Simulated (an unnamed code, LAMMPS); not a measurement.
# Glassy 40SiO2-28Al2O3-16Li2O-16SrO (mol %) (85 atoms): geometry optimisation, part 3 of 3

Wanted: the relaxed structure of glassy 40SiO2-28Al2O3-16Li2O-16SrO (mol %) (85 atoms) and its electronic structure.

unnamed code; Kohn-Sham DFT, PBE, PAW (set soft_2), plane waves.

The cell: 10 Si, 14 Al, 8 Li, 4 Sr and 49 O. The quench rate of 6 K/ps far exceeds what a furnace or splat quench reaches. The starting topology of bonds comes from the classical model. Only the Γ point is sampled, in a cell whose shortest periodic width is 11 Å.

So far, density (g/cm³): step 5 (distances and neighbours after relaxation) 2.64.

### Step 6. Single point at the relaxed geometry

One more single point at the end of the walk gives the fuller output and checks the residual forces.

The input, input.yaml:

```yaml
crystal:
  lattice:
    - [10.5141, 0.0, 0.0]
    - [0.0, 10.5141, 0.0]
    - [0.0, 0.0, 10.5141]
  atoms:
    - { symbol: Si, position: [0.01783, 0.15614, 0.01751] }
    - { symbol: Si, position: [0.44646, 0.60862, 0.25878] }
    - { symbol: Si, position: [0.36855, 0.03789, 0.68932] }
    - { symbol: Si, position: [0.52225, 0.44297, 0.49873] }
    - { symbol: Si, position: [0.19231, 0.57361, 0.79477] }
    - { symbol: Si, position: [0.83607, 0.83396, 0.19333] }
    - { symbol: Si, position: [0.96662, 0.88566, 0.94633] }
    - { symbol: Si, position: [0.61536, 0.98923, 0.50833] }
    - { symbol: Si, position: [0.08658, 0.68139, 0.54224] }
    - { symbol: Si, position: [0.18938, 0.45898, 0.17873] }
    - { symbol: Al, position: [0.03157, 0.39401, 0.41539] }
    - { symbol: Al, position: [0.94419, 0.08274, 0.28661] }
    - { symbol: Al, position: [0.75571, 0.24927, 0.4209] }
    - { symbol: Al, position: [0.27701, 0.31896, 0.63209] }
    - { symbol: Al, position: [0.4242, 0.91542, 0.2704] }
    - { symbol: Al, position: [0.25753, 0.30296, 0.91562] }
    - { symbol: Al, position: [0.58071, 0.26898, 0.95549] }
    - { symbol: Al, position: [0.18581, 0.95298, 0.45129] }
    - { symbol: Al, position: [0.66487, 0.51993, 0.05788] }
    - { symbol: Al, position: [0.65677, 0.48714, 0.76971] }
    - { symbol: Al, position: [0.0163, 0.17399, 0.55642] }
    - { symbol: Al, position: [0.82547, 0.33369, 0.15361] }
    - { symbol: Al, position: [0.92472, 0.57409, 0.20641] }
    - { symbol: Al, position: [0.91535, 0.67016, 0.77176] }
    - { symbol: Li, position: [0.25601, 0.82277, 0.79672] }
    - { symbol: Li, position: [0.88994, 0.91498, 0.60205] }
    - { symbol: Li, position: [0.19979, 0.1582, 0.27883] }
    - { symbol: Li, position: [0.6253, 0.01938, 0.11504] }
    - { symbol: Li, position: [0.4134, 0.51287, 0.95303] }
    - { symbol: Li, position: [0.9909, 0.45195, 0.96808] }
    - { symbol: Li, position: [0.42866, 0.05033, 0.9666] }
    - { symbol: Li, position: [0.10643, 0.04066, 0.78557] }
    - { symbol: Sr, position: [0.74812, 0.11612, 0.76524] }
    - { symbol: Sr, position: [0.56309, 0.81002, 0.94757] }
    - { symbol: Sr, position: [0.74018, 0.66248, 0.50583] }
    - { symbol: Sr, position: [0.21074, 0.78199, 0.09847] }
    - { symbol: O, position: [0.13455, 0.79419, 0.44982] }
    - { symbol: O, position: [0.38347, 0.74846, 0.27073] }
    - { symbol: O, position: [0.24617, 0.98354, 0.60642] }
    - { symbol: O, position: [0.66273, 0.35037, 0.08935] }
    - { symbol: O, position: [0.15193, 0.35875, 0.29227] }
    - { symbol: O, position: [0.96099, 0.73767, 0.62057] }
    - { symbol: O, position: [0.90818, 0.28697, 0.4875] }
    - { symbol: O, position: [0.927, 0.28181, 0.02611] }
    - { symbol: O, position: [0.23797, 0.41846, 0.77587] }
    - { symbol: O, position: [0.66234, 0.32611, 0.81587] }
    - { symbol: O, position: [0.57283, 0.51675, 0.62579] }
    - { symbol: O, position: [0.86734, 0.94019, 0.29901] }
    - { symbol: O, position: [0.39389, 0.36535, 0.52707] }
    - { symbol: O, position: [0.04221, 0.57741, 0.84036] }
    - { symbol: O, position: [0.05573, 0.10987, 0.16171] }
    - { symbol: O, position: [0.50229, 0.03961, 0.60891] }
    - { symbol: O, position: [0.14206, 0.17564, 0.92452] }
    - { symbol: O, position: [0.83482, 0.52317, 0.07076] }
    - { symbol: O, position: [0.323, 0.18613, 0.7276] }
    - { symbol: O, position: [0.7012, 0.87898, 0.5769] }
    - { symbol: O, position: [0.71055, 0.11425, 0.50613] }
    - { symbol: O, position: [0.59345, 0.56327, 0.91067] }
    - { symbol: O, position: [0.05685, 0.07411, 0.41993] }
    - { symbol: O, position: [0.81385, 0.19672, 0.26453] }
    - { symbol: O, position: [0.92776, 0.04033, 0.95321] }
    - { symbol: O, position: [0.49709, 0.56331, 0.39857] }
    - { symbol: O, position: [0.3344, 0.5162, 0.19753] }
    - { symbol: O, position: [0.86574, 0.80869, 0.85716] }
    - { symbol: O, position: [0.63978, 0.36587, 0.43287] }
    - { symbol: O, position: [0.4175, 0.3129, 0.9594] }
    - { symbol: O, position: [0.38622, 0.94992, 0.81557] }
    - { symbol: O, position: [0.13283, 0.29781, 0.55031] }
    - { symbol: O, position: [0.60527, 0.10458, 0.95555] }
    - { symbol: O, position: [0.04115, 0.55305, 0.46951] }
    - { symbol: O, position: [0.28248, 0.99199, 0.32198] }
    - { symbol: O, position: [0.56322, 0.60777, 0.15711] }
    - { symbol: O, position: [0.11211, 0.87798, 0.8973] }
    - { symbol: O, position: [0.71559, 0.86216, 0.10564] }
    - { symbol: O, position: [0.09081, 0.58306, 0.17415] }
    - { symbol: O, position: [0.19641, 0.64658, 0.65419] }
    - { symbol: O, position: [0.55411, 0.95173, 0.37123] }
    - { symbol: O, position: [0.28958, 0.64523, 0.8916] }
    - { symbol: O, position: [0.83958, 0.69926, 0.27481] }
    - { symbol: O, position: [0.79332, 0.57147, 0.72746] }
    - { symbol: O, position: [0.96375, 0.07578, 0.67572] }
    - { symbol: O, position: [0.44072, 0.93781, 0.10528] }
    - { symbol: O, position: [0.96565, 0.82574, 0.09412] }
    - { symbol: O, position: [0.18129, 0.39983, 0.03539] }
    - { symbol: O, position: [0.90305, 0.42671, 0.28405] }
kpoints:
  mp_grid: { grid: [1, 1, 1] }
hamiltonian:
  xc: pbe
scf:
  occupations: { method: fixed }
output:
  forces: true
  stress: true
  populations: true
  dos:
    method: { smearing: { sigma: 0.08 } }
    de: 0.1
    projected: { site_lists: { Al: [Al], Li: [Li], O: [O], Si: [Si], Sr: [Sr] } }
  eigenvalues: true
  write_density: true
  write_potential: true
  volumetric_format: npy
  elf: true
```

The run is started by

```console
$ dft run input.yaml --threads 4 --pin off --max-ram 8192MiB --backend cpu --events-out ev --progress --plain --runs-dir out
```

Numbers of over 12 decimals in the logs are rounded to 6 here.

The program printed:

```text
[...]
Crystal: 85 atoms, lattice volume = 1162.295 Å³
Basis set: ecut = 420 eV, 22743 PW (Γ), exchange–correlation on 144×144×144 points (8 copies of the dense FFT grid, shifted against one another)
Bands: 305, of which v1, the nominal top of the filled ones, is band 220 counted from 1 (219 counted from 0)
Symmetry: 1 space group operations
[...]
k-points: 1
[...]
SCF iter   1: F=—  HF=-57615.727501 eV  |F-HF|=—  |Δ(HF+E_count)|=         —  Δρ=1.72e-3  dr2=5.36e-2  ethr=1.77e-3  ⟨swp⟩=6.0  Hψ=1224  notcnv=0  defer=79
[...]
SCF iter   9: F=-57615.707668 eV  HF=-57615.707668 eV  |F-HF|=1.42e-8  |Δ(HF+E_count)|=   1.12e-8  Δρ=1.51e-6  dr2=2.92e-8  ethr=2.27e-11  ⟨swp⟩=22.0  Hψ=3243  notcnv=0
SCF 1 converged in 9 iterations: F = -57615.707668 eV  dr2 = 2.92e-8
[...]
WARN: The input density's exchange-correlation potential varies sharply where the density is thin. Do not read a vacuum level from v_tot or v_xc, or from such a field of the output density. On a cell that repeats whose density bears no net charge and no dipole along the vacuum's axis use v_es (v_loc + v_h of the components); [...]
SCF converged after 9 iterations
Free energy (F): -57615.707668 eV
[...]
Internal energy: -57615.707668 eV  (E = F + TS)
E sigma→0 (E₀):  -57615.707668 eV
Fermi energy:    3.253616 eV
[...]
--- Forces (eV/Å), atoms counted from 1 ---
  atom   1  Si    -0.00030612     0.00195337    -0.00028239
  atom   2  Si     0.00286644     0.01129711     0.00861933
  atom   3  Si    -0.00929189     0.00589530     0.00453842
  atom   4  Si     0.00396944    -0.00706406    -0.00367383
  atom   5  Si     0.02591376     0.00798916     0.02492015
  atom   6  Si    -0.00287159     0.00676337    -0.00552609
  atom   7  Si     0.00290343    -0.00707343     0.00797053
  atom   8  Si     0.00845049     0.01806811     0.00602543
  atom   9  Si     0.00967707    -0.00113469     0.01332038
  atom  10  Si    -0.00287334    -0.00744459     0.01054466
  atom  11  Al    -0.00547173    -0.00494067     0.01035503
  atom  12  Al    -0.00244227     0.00240914     0.00488909
  atom  13  Al    -0.00369373    -0.00307356    -0.00108708
  atom  14  Al     0.00188288    -0.00059461     0.00080215
[...]
atom  84  O      0.00089087     0.00779888    -0.00512952
  atom  85  O      0.00271420     0.00202597     0.00101418
  max |Σ_I F_I| component: 9.54e-5 eV/Å
--- Stress (GPa, compression-positive) ---
       -2.399847       0.832615      -0.654526
        0.832614      -1.447645       0.398335
       -0.654537       0.398334      -2.402717
  P = ⅓ Tr σ = -2.0834 GPa (-20.834 kbar)
--- Band table (eV) ---
[...]
--- Löwdin populations: 85 sites ---
  site symbol       q [e]
     0     Si      2.3150
     1     Si      2.2901
     2     Si      2.3597
[...]
84      O      6.8473
  spilling = 0.011213 (of n_electrons = 440.000000)
```

Elapsed: 17 s, on 4 threads of Arm Neoverse V1, shared host; peak memory 1.3 GiB.

The program notes that the exchange-correlation potential is rough where the density is thin.

Read from the output:

| Quantity | Value |
| --- | --- |
| free energy | -57615.7077 eV |
| free energy per atom | -677.8319 eV/atom |
| SCF cycles | 9 |
| pressure | -2.083 GPa |
| r.m.s. force component | 0.00602 eV/Å |
| longest force | 0.03683 eV/Å |
| Fermi energy | 3.254 eV |
| gap (highest filled to lowest empty level) | 3.827 eV |
| spilling of the projection | 0.01121 |

Löwdin charges by element (they lack the spilled electrons, 0.058 e an atom on average):

```tsv
element	coordination	atoms	mean charge (e)	spread	least	most
Al	all	14	1.29	0.0466	1.20	1.38
Li	all	8	0.805	0.0208	0.783	0.844
O	all	49	-0.893	0.0806	-1.12	-0.796
Si	all	10	1.67	0.0288	1.63	1.71
Sr	all	4	1.85	0.0105	1.83	1.86
```

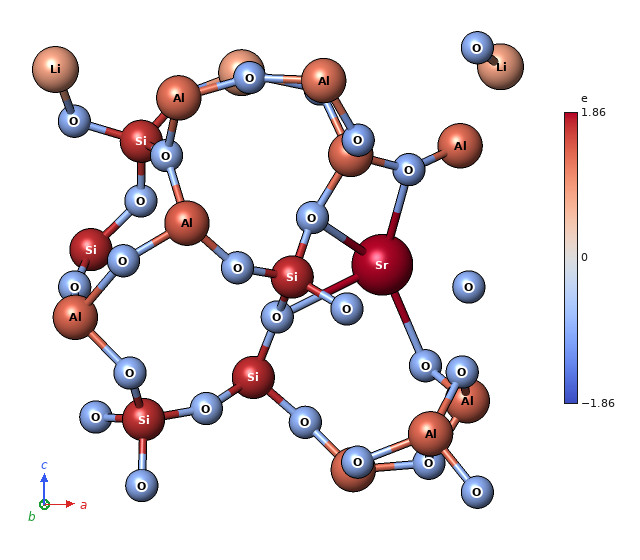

Atoms coloured by Löwdin charge. Drawn is a slice 5 Å thick, seen along the normal of the ac plane. Bonds to atoms that aren't drawn are left out.

States in the cell by windows of 1 eV, zero at the Fermi level; the larger projections on atomic orbitals stand beside the total:

```tsv
from (eV)	to (eV)	total	O p	O s	Sr p
-18	-17	43.7	0.3	34.1	0.3
-17	-16	22.1	0.1	17.2	1.1
-16	-15	13.1	0.1	3.9	8.3
-15	-14	16.5	0.3	2.3	13.6
-14	-13	0.1	0.0	0.0	0.1
-13	-9	0.0	0.0	0.0	0.0
-9	-8	3.0	2.0	0.2	0.0
-8	-7	10.8	7.3	0.6	0.0
-7	-6	9.9	7.2	0.3	0.0
-6	-5	26.2	19.9	0.6	0.0
-5	-4	34.4	27.0	1.1	0.0
-4	-3	42.2	35.3	1.0	0.1
-3	-2	58.2	52.8	0.7	0.1
-2	-1	69.8	65.7	0.5	0.1
-1	0	39.2	37.5	0.1	0.1
0	1	0.4	0.4	0.0	0.0
1	3	0.0	0.0	0.0	0.0
3	4	2.0	0.0	0.5	0.0
4	5	0.0	0.0	0.0	0.0
```

The curve was stored every 0.10 eV, coarse against its broadening of 0.08 eV, so these counts are rough.

With fixed occupations the program's Fermi level is the highest filled level; weight inside the gap is the broadening of levels at its edges.

Between -26 and -18 eV lie 26 more states.

The stored curve holds about 416 of the 440 electrons; the rest, give or take the few that broadening carries across the Fermi level, lie in deeper levels below its range.

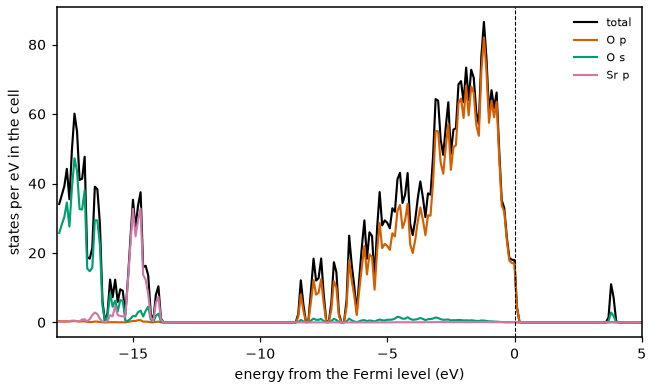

Total and projected density of states, with the broadening of the input.

The levels nearest the highest filled one (over half full), pooled over k-points and spins:

```tsv
level less the highest filled one (eV)	occupation
-0.437	2
-0.387	2
-0.305	2
-0.217	2
-0.0876	2
0	2
3.83	0
5.34	0
5.61	0
5.67	0
5.73	0
5.81	0
```

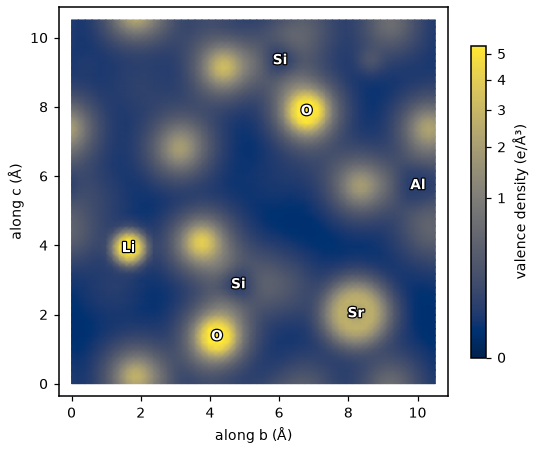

Valence density in the bc plane at fractional x = 0.192, with atoms of Si and Al and Li and Sr and O within 0.2 Å of it. It is the smooth field of the valence electrons, not physical close to the nuclei. The map starts off the cell's origin, so that atoms lie inside it. The colour scale is stretched toward low values.

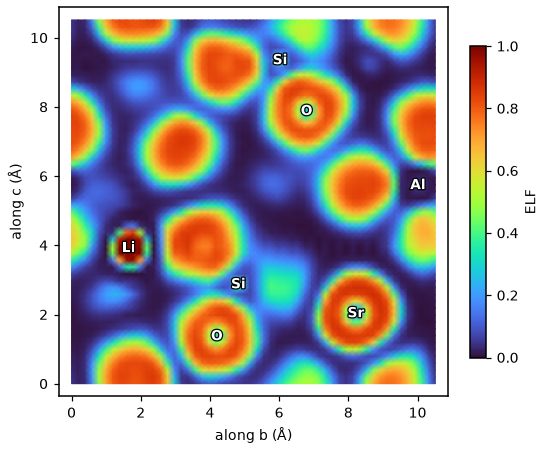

ELF in the bc plane at fractional x = 0.192, with atoms of Si and Al and Li and Sr and O within 0.2 Å of it. It is the smooth field of the valence electrons, not physical close to the nuclei. The map starts off the cell's origin, so that atoms lie inside it.

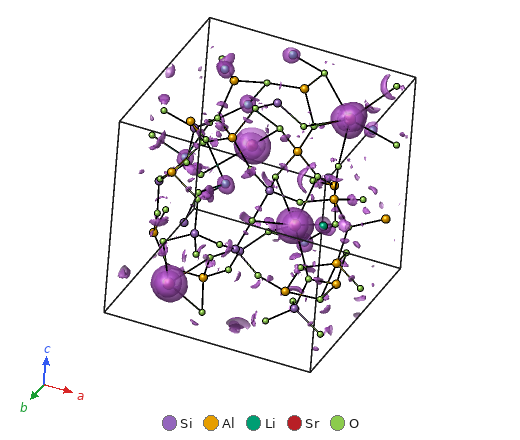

Surface of ELF = 0.85. Bonds to atoms that aren't drawn are left out.

Mean Löwdin charges: Al +1.29, Li +0.81, O -0.89, Si +1.67, Sr +1.85 e (they miss 1.1 % of the electrons, so they add up to more than the cell's charge).

The surroundings of Li30, picked at random, nearest first, numbered as they follow in the input and with coordinates relative to it.

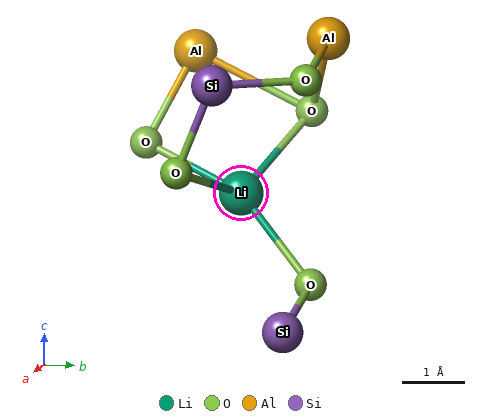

The atoms of the table, within 3.1 Å (arrows a, b, c point along x, y, z); some may hide others; the central atom is ringed.

```tsv
atom	x	y	z	distance (Å)	bonds	Löwdin charge (e)
Li30	0.00	0.00	0.00	0.00	4	0.83
O50	0.54	1.32	-1.34	1.96	3	-0.87
O44	-0.67	-1.79	0.61	2.01	3	-0.86
O54	-1.64	0.75	1.08	2.10	4	-0.89
O84	2.00	-0.55	0.71	2.19	3	-0.86
O75	1.05	1.38	2.17	2.77	3	-0.89
Al22	-1.74	-1.24	1.95	2.89	5	1.31
Al23	-0.70	1.28	2.51	2.90	4	1.30
Si10	2.09	0.07	2.21	3.04	4	1.68
Si5	2.12	1.28	-1.82	3.07	4	1.65
```

The column of bonds counts only the pairs O-Al within 2.33 Å, O-Si within 2.08 Å, O-Li within 2.38 Å, O-Sr within 3.05 Å; other neighbours, such as metal atoms beside each other in a compound, aren't counted, and periodic images can show an atom twice.

### Step 7. Summary of results

| Property | Result |
| --- | --- |
| energy change in the relaxation | -42.07 meV/atom |
| r.m.s. displacement | 0.24 Å |
| largest displacement | 0.947 Å |
| free energy per atom | -677.8319 eV/atom |
| pressure | -2.083 GPa |
| r.m.s. force component | 0.00602 eV/Å |
| gap (highest filled to lowest empty level) | 3.827 eV |
| wall time of the 3 DFT runs | 3.2 min |

Relaxation lowers the energy by 42.1 meV/atom and moves atoms by 0.24 Å r.m.s.; the r.m.s. force component goes from 0.77 to 0.0060 eV/Å, the pressure goes from 3.2 to -2.1 GPa, and the gap from 3.69 to 3.83 eV. From the first step to the last the energy fell by 3.576 eV, and the largest move was 0.95 Å (Li30). The O-Al bonds go from 1.757 Å (spread 0.050) to 1.807 Å (spread 0.077), and their number from 56 to 58. 67 % of the oxygens bridge two formers (Si and Al) and 16 % are non-bridging; 16 % join three. Between filled and empty levels lie 3.83 eV (at Γ alone); a semilocal functional tends to put such gaps too low. In a disordered cell it changes from sample to sample, and tail or defect levels can set it.

**Limits.** The network of bonds at the start is that of the classical potential that made the cell; in DFT atoms moved by 0.24 Å r.m.s. The pressure of -2.1 GPa means that a free cell would contract at this level.

[Logs are printed without paths, hosts, clocks, repeated set-up lines and the standing remarks that a program may print on its own settings, such as how far it seeks lower states.]

[Hosts, paths, dates, database ids (printed as entryN), source tags and the programs' standing remarks are cut or masked in the printed files.]
